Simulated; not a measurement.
# BClH2O: molecular dynamics, part 2 of 2

Purpose: to follow the molecule's vibrations and see whether its bonds hold. The start is relaxed first. Runs: 100 steps of 1 fs under a Nosé-Hoover thermostat at 700 K; 100 steps of 0.5 fs at constant energy, with velocities drawn for 50 K; 100 steps of 1 fs under a Nosé-Hoover thermostat at 400 K. SMILES of the start: OBCl.

RKS CAM-B3LYP/def2-mTZVP. Earlier steps stand in the parts before.

### Step 10. Snapshots as a file

Positions (Å) and forces (eV/Å):

```xyz
5
time_fs=6.0 T=14 dE=0.0143
B    -0.064   -0.067   -0.086    0.178    0.134    0.260
Cl    0.144   -0.169    1.676   -0.029   -0.044    0.067
O     0.955   -0.364   -0.897   -0.716    0.190   -0.634
H     1.775   -0.645   -0.499    0.484   -0.177    0.433
H    -1.106    0.313   -0.498    0.083   -0.103   -0.125
5
time_fs=12.5 T=35 dE=0.0060
B    -0.066   -0.068   -0.081    0.160    0.174    0.006
Cl    0.145   -0.169    1.674   -0.054   -0.049    0.178
O     0.953   -0.363   -0.896    0.157   -0.140   -0.107
H     1.776   -0.655   -0.467   -0.299    0.110   -0.046
H    -1.098    0.313   -0.516    0.036   -0.096   -0.032
5
time_fs=19.0 T=18 dE=0.0124
B    -0.062   -0.063   -0.077   -0.015    0.058   -0.308
Cl    0.145   -0.170    1.673   -0.052   -0.007    0.220
O     0.950   -0.363   -0.899    0.632   -0.283    0.447
H     1.751   -0.653   -0.412   -0.416    0.189   -0.447
H    -1.085    0.281   -0.547   -0.149    0.044    0.088
5
time_fs=25.0 T=27 dE=0.0092
B    -0.060   -0.056   -0.082   -0.277   -0.068   -0.157
Cl    0.145   -0.171    1.675   -0.040    0.044    0.096
O     0.951   -0.365   -0.898   -0.238    0.101   -0.141
H     1.736   -0.641   -0.421    0.509   -0.139    0.092
H    -1.104    0.258   -0.543    0.046    0.063    0.109
5
time_fs=31.0 T=33 dE=0.0066
B    -0.064   -0.051   -0.090    0.133   -0.262    0.317
Cl    0.145   -0.171    1.677   -0.045    0.070   -0.062
O     0.954   -0.368   -0.897   -0.293    0.163   -0.319
H     1.769   -0.634   -0.461    0.174   -0.050    0.168
H    -1.120    0.259   -0.513    0.031    0.078   -0.104
5
time_fs=37.5 T=19 dE=0.0123
B    -0.065   -0.055   -0.090    0.186   -0.134    0.254
Cl    0.144   -0.170    1.679   -0.048    0.045   -0.102
O     0.954   -0.369   -0.901    0.315   -0.019    0.021
H     1.801   -0.623   -0.480   -0.642    0.157   -0.121
H    -1.119    0.286   -0.512    0.189   -0.050   -0.053
5
time_fs=44.0 T=39 dE=0.0045
B    -0.057   -0.064   -0.081    0.180    0.058   -0.069
Cl    0.142   -0.169    1.680   -0.016   -0.010   -0.015
O     0.951   -0.367   -0.909    0.291   -0.052    0.232
H     1.781   -0.610   -0.462   -0.253    0.013   -0.162
H    -1.075    0.303   -0.536   -0.202   -0.009    0.013
5
time_fs=50.0 T=10 dE=0.0159
B    -0.047   -0.070   -0.075   -0.444    0.321   -0.358
Cl    0.141   -0.169    1.681    0.045   -0.049    0.063
O     0.950   -0.364   -0.915   -0.311    0.083   -0.069
H     1.751   -0.616   -0.460    0.697   -0.257    0.175
H    -1.070    0.305   -0.544    0.013   -0.098    0.188
```

Reading of run 2. The temperature starts at 50 K and averages 26 K in the second half, where it ranges from 10 to 44 K. About half is expected from a start at a minimum: kinetic energy passes into potential energy until both shares match. The total energy strays from its start by at most 0.04 meV/atom, 2.0 % of the mean kinetic energy, fair for a step of 0.5 fs. The bonds all hold.

### Step 11. Run 3

100 steps of 1 fs under a Nosé-Hoover thermostat at 400 K, from the relaxed start.

Input file input.yaml:

```yaml
crystal:
  periodic: [false, false, false]
  atoms:
    - { symbol: B, position_ang: [-0.056499, -0.061742, -0.082505] }
    - { symbol: Cl, position_ang: [0.142697, -0.169315, 1.679336] }
    - { symbol: O, position_ang: [0.952354, -0.365315, -0.906861] }
    - { symbol: H, position_ang: [1.769228, -0.63843, -0.466817] }
    - { symbol: H, position_ang: [-1.09628, 0.282902, -0.523053] }
basis:
  gaussian: { orbitals: def2-mTZVP }
hamiltonian:
  xc: cam_b3lyp
md:
  timestep: 1.0
  n_steps: 100
  ensemble: nvt_nose_hoover
  temperature: 400.0
  initial_velocities: maxwell_boltzmann
  seed: 966804
  nose_hoover: { tau: 300.0, chain_length: 3 }
```

Command:

```sh
> dft run input.yaml --threads 1 --pin off --max-ram 2048MiB --backend cpu --events-out ev --progress --plain --runs-dir out
```

Output, cut to the lines that bear on the results:

```text
Warning: RAYON_NUM_THREADS=1 ignored (pool sized by the plan → 1); use --threads N
[...]
Functional definition: CAM-B3LYP
[...]
704 factors; integrals over basis functions are off by at most 5.7e-4 eV
213 factors; integrals over basis functions are off by at most 2.0e-6 eV
[...]
mean field -15281.48786607 eV, -561.5843209137 hartree, gradient 3.7e-5 eV, S^2 0.000000; 0 other end points of the search recorded, 0 dependent functions left out
[...]
reference -15281.48796824 eV, -561.5843246681 hartree; 16, 16 occupied and 55, 55 virtual orbitals, 704 factors
md step     0: t =     0.00 fs  T =   400.0 K  F+E_penalty+E_count = -15281.48786607 eV  E_kin = 0.155112 eV  conserved = -15281.33275407 eV  (23 SCF iters)
[...]
md step    12: t =    12.00 fs  T =   188.5 K  F+E_penalty+E_count = -15281.40465904 eV  E_kin = 0.073099 eV  conserved = -15281.33159281 eV  (23 SCF iters)
[...]
md step    24: t =    24.00 fs  T =   237.5 K  F+E_penalty+E_count = -15281.41937217 eV  E_kin = 0.092096 eV  conserved = -15281.32752340 eV  (25 SCF iters)
[...]
md step    36: t =    36.00 fs  T =   167.4 K  F+E_penalty+E_count = -15281.39062128 eV  E_kin = 0.064904 eV  conserved = -15281.32625633 eV  (24 SCF iters)
[...]
md step    48: t =    48.00 fs  T =   244.6 K  F+E_penalty+E_count = -15281.42287463 eV  E_kin = 0.094862 eV  conserved = -15281.32901104 eV  (25 SCF iters)
md step    49: t =    49.00 fs  T =   187.5 K  F+E_penalty+E_count = -15281.39850648 eV  E_kin = 0.072709 eV  conserved = -15281.32684132 eV  (26 SCF iters)
md step    50: t =    50.00 fs  T =   204.4 K  F+E_penalty+E_count = -15281.40622088 eV  E_kin = 0.079265 eV  conserved = -15281.32804124 eV  (26 SCF iters)
```

### Step 12. More of the same log: dynamics from the start

Output, continued, cut to the lines that bear on the results:

```text
md step    51: t =    51.00 fs  T =   251.9 K  F+E_penalty+E_count = -15281.42781818 eV  E_kin = 0.097686 eV  conserved = -15281.33126752 eV  (24 SCF iters)
[...]
md step    63: t =    63.00 fs  T =   184.1 K  F+E_penalty+E_count = -15281.39929080 eV  E_kin = 0.071401 eV  conserved = -15281.32962542 eV  (25 SCF iters)
[...]
md step    75: t =    75.00 fs  T =   191.3 K  F+E_penalty+E_count = -15281.39843529 eV  E_kin = 0.074179 eV  conserved = -15281.32672461 eV  (25 SCF iters)
[...]
md step    87: t =    87.00 fs  T =   169.2 K  F+E_penalty+E_count = -15281.39021685 eV  E_kin = 0.065616 eV  conserved = -15281.32795909 eV  (23 SCF iters)
[...]
md step    99: t =    99.00 fs  T =   217.9 K  F+E_penalty+E_count = -15281.41007065 eV  E_kin = 0.084479 eV  conserved = -15281.32997317 eV  (25 SCF iters)
[...]
md step   100: t =   100.00 fs  T =   124.1 K  F+E_penalty+E_count = -15281.37044075 eV  E_kin = 0.048126 eV  conserved = -15281.32677180 eV  (24 SCF iters)
Total energy: -15281.37054436 eV, -561.5800094203 hartree
Atom 0 at    -0.076834    -0.026163    -0.099431 Å, force     0.955186    -1.035935    -0.304188 eV/Å
Atom 1 at     0.144095    -0.172507     1.691769 Å, force    -0.121161     0.241543    -0.699782 eV/Å
Atom 2 at     0.964700    -0.379669    -0.925493 Å, force     0.417426     0.204878     1.943653 eV/Å
Atom 3 at     1.800346    -0.612368    -0.402279 Å, force    -1.607147     0.428698    -1.054872 eV/Å
Atom 4 at    -1.154459     0.215360    -0.547600 Å, force     0.355696     0.160817     0.115189 eV/Å
Dipole moment:     0.193694    -0.023454    -0.046912 e Å
```

Wall time 3.4 min (1 thread of Arm Neoverse V1, shared host); peak memory 0.13 GiB.

### Step 13. Frames and traces

One step in 8; energies are changes from step 0:

```tsv
time (fs)	T (K)	potential energy change (meV/atom)	conserved energy change (meV/atom)
0.0	400	0.0	0.00
8.0	131	21.3	0.44
16.0	202	16.1	0.77
24.0	237	13.7	1.05
32.0	88	25.5	1.28
40.0	150	20.7	1.13
48.0	245	13.0	0.75
56.0	221	14.5	0.41
64.0	208	15.4	0.12
72.0	311	7.5	0.12
80.0	176	18.8	0.84
88.0	123	23.6	1.41
96.0	210	16.9	1.34
100.0	124	23.5	1.20
```

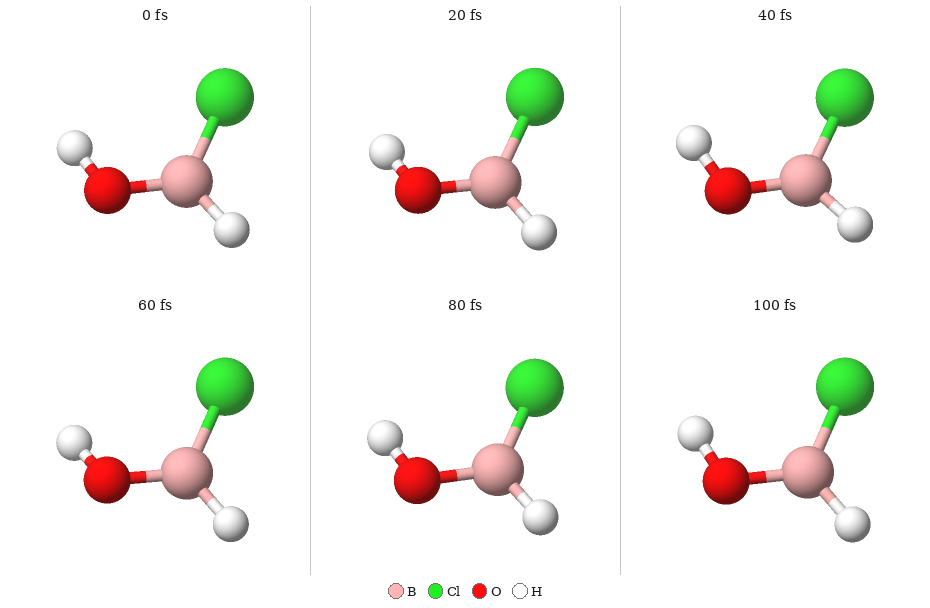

The system at six times, viewed from a chosen angle. Sticks join atoms within a bonding distance in each frame.

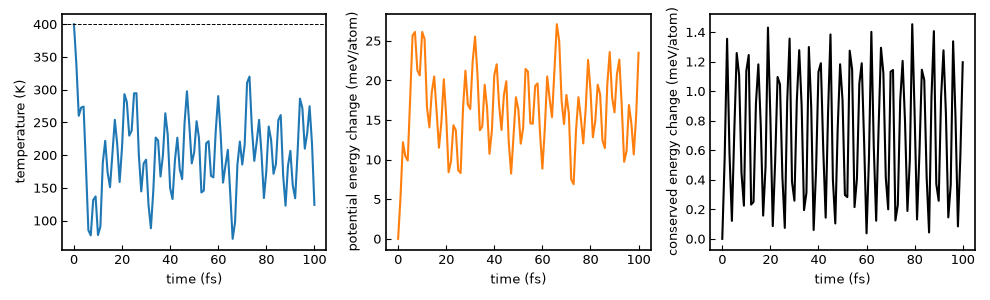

Time series of the run, each on its own scale. The dashed line is the set temperature.

### Step 14. Snapshots as a file

Extended XYZ, with forces in eV/Å:

```xyz
5
time_fs=12.0 T=189 dE=0.0832
B    -0.089   -0.088   -0.116    1.029    0.591    0.573
Cl    0.146   -0.167    1.693   -0.223   -0.179   -0.840
O     0.970   -0.354   -0.916   -1.574    0.134    0.024
H     1.704   -0.718   -0.434    0.829   -0.272    0.369
H    -1.089    0.390   -0.519   -0.061   -0.274   -0.127
5
time_fs=25.0 T=294 dE=0.0433
B    -0.049   -0.045   -0.070   -0.019   -0.547   -0.461
Cl    0.142   -0.170    1.677   -0.003    0.115    0.207
O     0.947   -0.366   -0.907    1.052   -0.315    0.399
H     1.784   -0.685   -0.489   -0.886    0.440   -0.359
H    -1.089    0.191   -0.572   -0.143    0.307    0.213
5
time_fs=38.0 T=264 dE=0.0536
B    -0.036   -0.050   -0.068   -0.624   -0.060    0.079
Cl    0.139   -0.170    1.671    0.302    0.010    0.685
O     0.945   -0.380   -0.902   -0.091    0.332   -0.583
H     1.807   -0.505   -0.503    0.348   -0.265    0.235
H    -1.110    0.288   -0.419    0.065   -0.018   -0.415
5
time_fs=50.0 T=204 dE=0.0816
B    -0.076   -0.071   -0.092    0.808    0.314   -0.274
Cl    0.145   -0.169    1.688   -0.215   -0.024   -0.506
O     0.956   -0.367   -0.918    1.030   -0.283    1.408
H     1.801   -0.586   -0.417   -1.432    0.231   -0.921
H    -1.049    0.373   -0.598   -0.190   -0.239    0.294
5
time_fs=62.0 T=158 dE=0.1025
B    -0.065   -0.058   -0.113   -0.244   -0.194    0.936
Cl    0.145   -0.169    1.689   -0.126    0.043   -0.650
O     0.961   -0.355   -0.904   -1.857    0.804   -1.406
H     1.679   -0.775   -0.498    2.014   -0.836    1.120
H    -1.137    0.214   -0.537    0.213    0.182   -0.001
5
time_fs=75.0 T=191 dE=0.0894
B    -0.053   -0.066   -0.044    0.227   -0.021   -1.609
Cl    0.141   -0.168    1.669    0.181   -0.105    0.991
O     0.954   -0.361   -0.913    1.044   -0.611    1.555
H     1.789   -0.702   -0.449   -1.621    0.751   -0.954
H    -1.103    0.274   -0.486    0.169   -0.014    0.017
5
time_fs=88.0 T=123 dE=0.1179
B    -0.045   -0.066   -0.096   -1.114    0.690    1.036
Cl    0.143   -0.171    1.680   -0.014   -0.001   -0.127
O     0.942   -0.375   -0.895   -1.037    0.188   -2.028
H     1.785   -0.475   -0.528    2.153   -0.572    1.065
H    -1.059    0.374   -0.530    0.011   -0.305    0.054
5
time_fs=100.0 T=124 dE=0.1174
B    -0.077   -0.026   -0.099    0.955   -1.036   -0.304
Cl    0.144   -0.172    1.692   -0.121    0.241   -0.700
O     0.965   -0.380   -0.925    0.417    0.205    1.944
H     1.800   -0.612   -0.402   -1.607    0.429   -1.055
H    -1.155    0.215   -0.548    0.356    0.161    0.115
```

Reading of run 3. Against a set 400 K the second half averages 203 K with a spread of 53 K; 16 meV/atom has gone into potential energy, and a thermostat that acts over some 300 fs has not made it up in 100 fs. The conserved energy strays from its start by at most 1.45 meV/atom, 9.2 % of the mean kinetic energy, which is poor: the step of 1 fs is too long for the fastest motion. The bonds all hold.

### Step 15. Outcome

The summary covers parts 1 to 2.

```
                                     quantity                                    value
                      relaxation of the start                  8 moves, 0.795 eV lower
                                run 1: length                        100 steps of 1 fs
      run 1: temperature, first and last step                            700 and 395 K
              run 1: temperature, second half            mean 416 K, from 265 to 692 K
         run 1: potential energy, second half  +32 meV/atom from this run's first step
run 1: largest change of the conserved energy                            1.12 meV/atom
                run 1: bonds formed or broken                                        0
                                run 2: length                      100 steps of 0.5 fs
      run 2: temperature, first and last step                              50 and 10 K
              run 2: temperature, second half               mean 26 K, from 10 to 44 K
         run 2: potential energy, second half   +2 meV/atom from this run's first step
    run 2: largest change of the total energy                            0.04 meV/atom
                run 2: bonds formed or broken                                        0
                                run 3: length                        100 steps of 1 fs
      run 3: temperature, first and last step                            400 and 124 K
              run 3: temperature, second half             mean 203 K, from 72 to 320 K
         run 3: potential energy, second half  +16 meV/atom from this run's first step
run 3: largest change of the conserved energy                            1.45 meV/atom
                run 3: bonds formed or broken                                        0
```

**Reading.** Mean temperatures of the second halves: 416 K, 26 K, 203 K. No bond formed or broke in any run. 100 fs on 5 atoms is far too short and small for converged averages. The nuclei move classically, without zero-point motion, which matters most for hydrogen.
